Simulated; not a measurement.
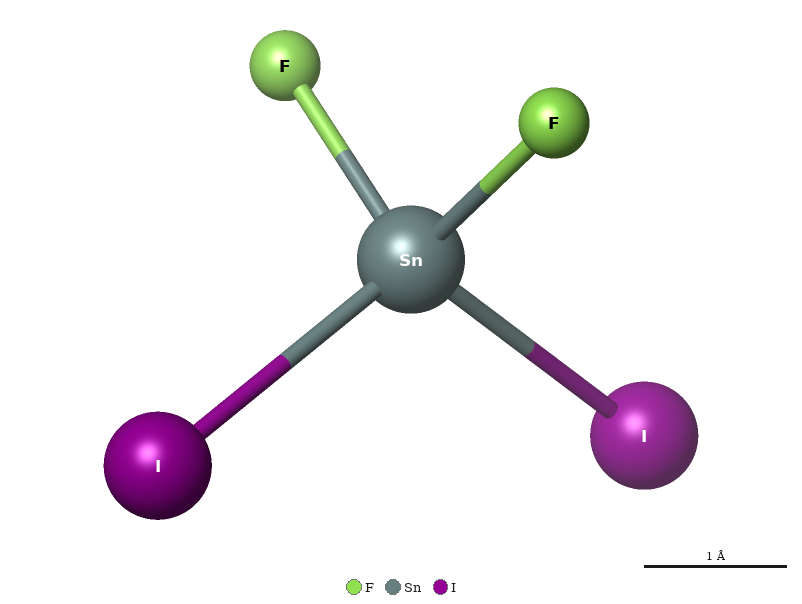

The structure as it stands in the input.

Input:

```yaml
crystal:
  periodic: [false, false, false]
  atoms:
    - {symbol: F, position_ang: [0.166421, -0.456603, 1.879632]}
    - {symbol: Sn, position_ang: [0.057624, -0.059353, 0.026519]}
    - {symbol: F, position_ang: [1.469503, -1.088835, -0.715401]}
    - {symbol: I, position_ang: [-2.230067, -0.959213, -0.902995]}
    - {symbol: I, position_ang: [0.586419, 2.490404, -0.329154]}
basis:
  gaussian: {orbitals: def2-SVP}
hamiltonian: {xc: {name: r2SCAN}}
md: {timestep: 1 fs, n_steps: 30, ensemble: nvt_langevin, temperature: 1500, initial_velocities: maxwell_boltzmann, friction: 0.01, seed: 360}
```

It was started with:

```sh
dft run in.yaml --threads 4 --pin off --events-out ev --progress --plain --max-ram 10444MiB
```

Result (its end):

```
mean field -27472.24424454 eV, -1009.5863546309 hartree, gradient 7.1e-6 eV, S^2 0.000000; 1 other end points of the search recorded, 0 dependent functions left out
the calculation of the forces begins
reference -27472.24425496 eV, -1009.5863550138 hartree; 45, 45 occupied and 61, 61 virtual orbitals, 1219 factors
md step    30: t =    30.00 fs  T =   925.3 K  F+E_penalty+E_count = -27472.24424454 eV  E_kin = 0.598031 eV  (28 SCF iters)
Total energy: -27472.24425496 eV, -1009.5863550138 hartree
Atom 0 at     0.444405    -0.429766     1.881700 Å, force    -0.483189     0.114738    -0.143863 eV/Å
Atom 1 at     0.063837    -0.167368    -0.000978 Å, force     2.587888     0.225938     0.466359 eV/Å
Atom 2 at     1.686932    -1.270606    -0.440502 Å, force    -1.512125     0.878796    -0.161295 eV/Å
Atom 3 at    -2.306299    -0.907703    -0.771396 Å, force    -0.472604    -0.316828    -0.198647 eV/Å
Atom 4 at     0.506677     2.530577    -0.432972 Å, force    -0.119970    -0.902644     0.037446 eV/Å
Dipole moment:    -0.662880     0.177465    -0.401188 e Å
```

The calculation finished and met its thresholds.

Cost: a run of the calculation behind this (5 atoms in its input) took 72 s of wall time on 4 threads of Arm Neoverse V2. The host was shared, and the program was a development build.
